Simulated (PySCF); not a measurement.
# C$_{4}$H$_{4}$Cl$_{3}$GaO$_{2}$ (SMILES ClC(Cl)(Cl)C1=C[O][GaH2-][O+]=C1): what the fields show

Input file:

```
{"job": {"kind": "uv", "xc": "CAM-B3LYP", "basis": "def2-SVPD", "ip": true}, "charge": 0, "multiplicity": 1}
Cl    -2.756237    -1.818232     0.178699
C     -2.106522    -0.164683     0.249708
Cl    -2.919845     0.802394    -1.029167
Cl    -2.576873     0.541444     1.834511
C     -0.614796    -0.105965     0.076355
C      0.161180    -1.248872    -0.168865
O      1.410012    -1.288059    -0.334688
Ga     2.672830     0.207182    -0.312783
O      1.187530     1.458698     0.033811
C     -0.027760     1.177195     0.153423
H     -0.360520    -2.217300    -0.224771
H      3.130209     0.456322    -1.781910
H      3.491426     0.102931     1.009531
H     -0.704810     2.030403     0.339017
```

Command:

```sh
OMP_NUM_THREADS=1 python probes_run.py task.json out
```

Geometry: PBE0-D3(BJ)/def2-SVP.

The calculation used PySCF, CAM-B3LYP/def2-SVPD, SCF density, gas phase.

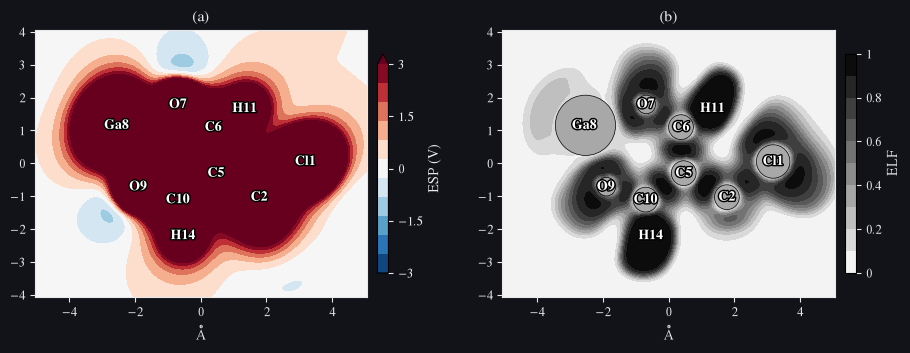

Figure 1. (a) molecular electrostatic potential; (b) electron localisation function on the plane of atoms C5, C10 and O9. Grey discs cover the atomic cores in the ELF map.

**Describe what can be read from this map.**

The section cuts through Cl, C, O, Ga and H sites. C–O (1.25 Å): the ELF peaks at about 0.85 between the atoms; a polar covalent bond. C–C (1.40 Å): the ELF peaks at about 0.95 between the atoms; a covalent bond. C–Cl (1.78 Å): the ELF peaks at about 0.90 between the atoms; localised, covalent bonding. Ga–O (1.96 Å): the ELF peaks at about 0.90 in the valence shell of O, 0.6 Å from its nucleus, and is about 0.20 at the midpoint. C–H (1.10 Å): the ELF climbs to about 1 towards the hydrogen, as it does in any bond to H: an ordinary covalent bond to hydrogen. The ELF also peaks beside O9, Cl1 and O7, away from the bonds: lone-pair regions. In this plane, outside the dense part of the molecule, the potential is most negative (−1.0 V) near O7.

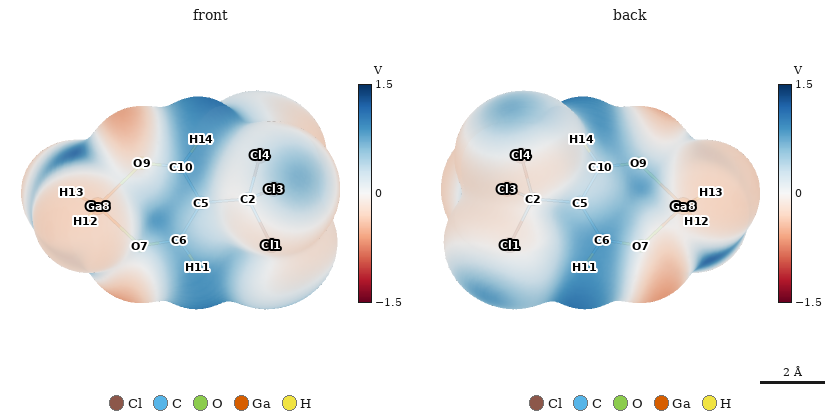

Figure 2. The electrostatic potential painted on the density surface at 0.001 e/bohr³, seen from the front and from behind; red is negative and blue positive.

**Where is the surface potential most negative and most positive?**

The most negative region (about −0.6 V) lies over O7 and O9, the most positive (about +1.1 V) over Ga8, H11 and H14. Cl1 shows a σ-hole: about +0.8 V at the tip opposite its bond, against about 0.0 V on its flanks. Cl3 shows a σ-hole: about +0.7 V at the tip opposite its bond, against about 0.0 V on its flanks. Cl4 shows a σ-hole: about +0.7 V at the tip opposite its bond, against about +0.1 V on its flanks.

**What dipole moment does the calculation give?**

Its dipole moment is 0.64 D.

The TDDFT CAM-B3LYP/def2-SVPD run behind this (14 atoms in its input) took 12 min (wall time) on one thread of Intel Xeon at 2.5 GHz, with a peak memory of 1.5 GiB. The host was shared, so the time is rough.
